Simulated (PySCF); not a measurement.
Run report: C₂H₆BCl, NMR shielding calculation

System: C₂H₆BCl (chlorodimethylborane).
Method: GIAO PBE0/pcSseg-1 NMR shielding, non-relativistic, gas phase (PySCF 2.14.0).

The geometry comes from this level: GFN2-xTB, MD frame at 7099.5 fs, 500 K. Figures and captions count atoms from 1; the log counts them from 0 in places.

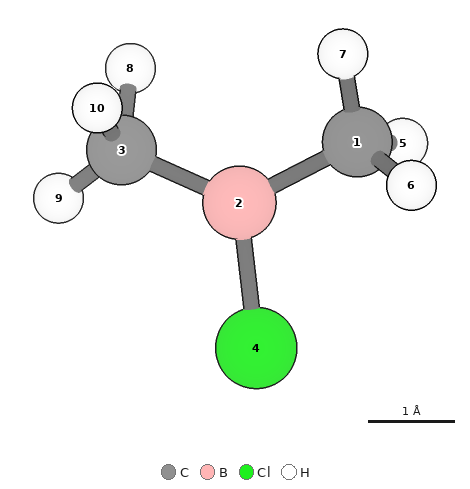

**Figure 1.** The structure as given in the input (ball-and-stick view, seen at a tilt; atoms are numbered from 1 in the order of the input).

### Summary

| quantity | value |
| --- | --- |
| outcome | converged |
| total energy | −564.595982 hartree |
| HOMO | −8.23 eV |
| LUMO | −0.71 eV |
| dipole moment | 1.79 D |
| isotropic shielding, C | 172.3 to 173.1 ppm |
| isotropic shielding, B | 23.7 ppm |
| isotropic shielding, Cl | 637.2 ppm |
| isotropic shielding, H | 29.1 to 32.2 ppm |
| hardware | 1 CPU thread, shared host |
| wall time | 4.4 s |
| peak memory | 0.5 GiB |

### The input
```
{"job": {"kind": "nmr", "xc": "PBE0", "basis": "pcSseg-1", "pop": false}, "charge": 0, "multiplicity": 1}
C     -2.996690    -1.899645    -4.214012
B     -1.957426    -3.017894    -3.865907
C     -0.778573    -2.965496    -2.899246
Cl    -2.438635    -4.555381    -4.518089
H     -3.889371    -2.074248    -3.726056
H     -3.254237    -1.886993    -5.264435
H     -2.574844    -0.916267    -3.940557
H     -1.084205    -2.331771    -1.980965
H     -0.461027    -3.892533    -2.441818
H     -0.047743    -2.291660    -3.268837
```

The first line tells a small driver script what to run in PySCF; the rest is the geometry in Å.

Command:
```bash
OMP_NUM_THREADS=1 python <driver script> task.json out
```

### Output
```
coarse grid: 8608 points
cycle   1  E = -564.5303227713  dE =  2.873e-01  |g| = 4.205e-01  |ddm| = 2.585e+00
cycle   2  E = -564.5329428664  dE = -2.620e-03  |g| = 4.175e-01  |ddm| = 6.921e-01
cycle   3  E = -564.5767344444  dE = -4.379e-02  |g| = 2.152e-02  |ddm| = 3.293e-01
cycle   4  E = -564.5768090055  dE = -7.456e-05  |g| = 1.648e-02  |ddm| = 4.566e-02
cycle   5  E = -564.5768746660  dE = -6.566e-05  |g| = 1.610e-03  |ddm| = 1.726e-02
cycle   6  E = -564.5768752129  dE = -5.469e-07  |g| = 8.573e-04  |ddm| = 2.537e-03
final grid: 77608 points
cycle   7  E = -564.5959721007  dE = -2.250e-05  |g| = 6.463e-03  |ddm| = 1.621e-02
cycle   8  E = -564.5959708844  dE =  1.216e-06  |g| = 6.626e-03  |ddm| = 9.297e-03
cycle   9  E = -564.5959816865  dE = -1.080e-05  |g| = 5.571e-04  |ddm| = 5.025e-03
cycle  10  E = -564.5959817445  dE = -5.803e-08  |g| = 1.416e-04  |ddm| = 6.659e-04
cycle  11  E = -564.5959817499  dE = -5.356e-09  |g| = 2.280e-05  |ddm| = 1.661e-04
cycle  12  E = -564.5959817500  dE = -1.457e-10  |g| = 6.203e-06  |ddm| = 2.542e-05
```

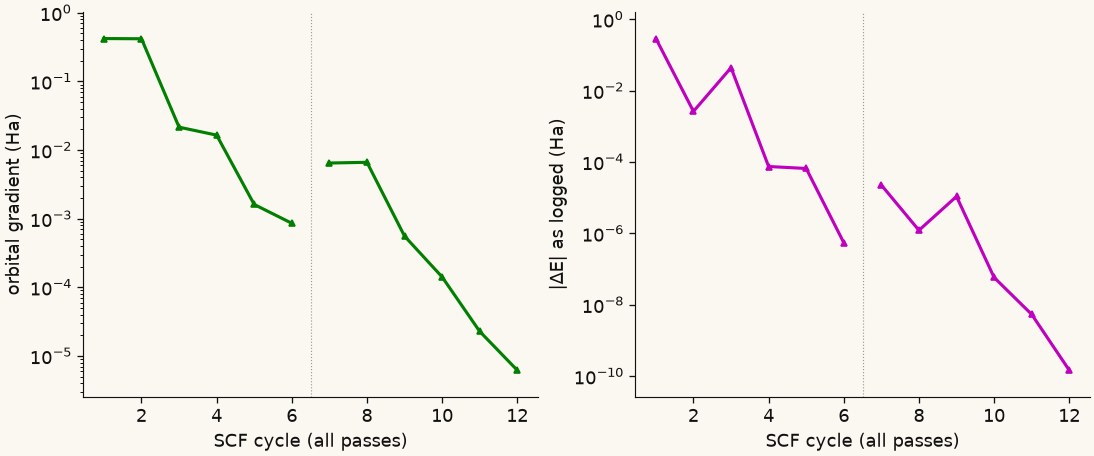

**Figure 2.** Convergence of the self-consistent field: orbital gradient and size of the energy change against the SCF cycle. The dotted line marks the change from a coarse to the final integration grid. The first 6 cycles use a coarse grid, the final grid takes over at cycle 7, and the field converges after 12 cycles in all.

```
converged SCF energy = -564.5959817500

GIAO shielding tensors (ppm)
atom      isotropic    diamagn.    paramagn.     s11        s22        s33       span
  0 C      173.101     253.258     -80.157    149.888    174.323    195.092     45.204
  1 B       23.736     181.770    -158.034    -45.992     13.939    103.260    149.252
  2 C      172.287     261.784     -89.498    149.298    171.485    196.077     46.778
  3 Cl     637.202    1142.523    -505.322    321.833    653.280    936.492    614.659
  4 H       32.196      31.364       0.832     28.649     30.546     37.393      8.745
  5 H       30.901      26.142       4.759     26.786     30.133     35.783      8.997
  6 H       30.485      34.585      -4.100     26.186     29.457     35.812      9.626
  7 H       29.134      37.263      -8.129     25.539     27.720     34.142      8.603
  8 H       30.381      31.238      -0.858     25.870     29.486     35.786      9.916
  9 H       30.863      34.845      -3.982     27.796     28.396     36.397      8.601
```

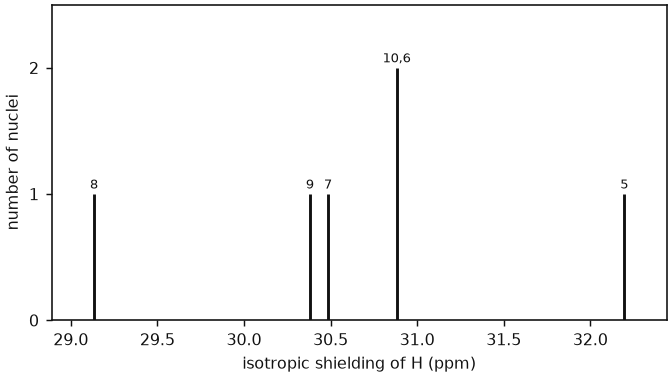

**Figure 3.** Isotropic shieldings of the hydrogen nuclei in this fixed geometry, labelled by atom number; shielding grows to the right, so chemical shift grows to the left. The least shielded is H8 (29.1 ppm), the most shielded H5 (32.2 ppm).

Hardware used: one thread of Arm Neoverse V2. The machine was shared with other jobs.
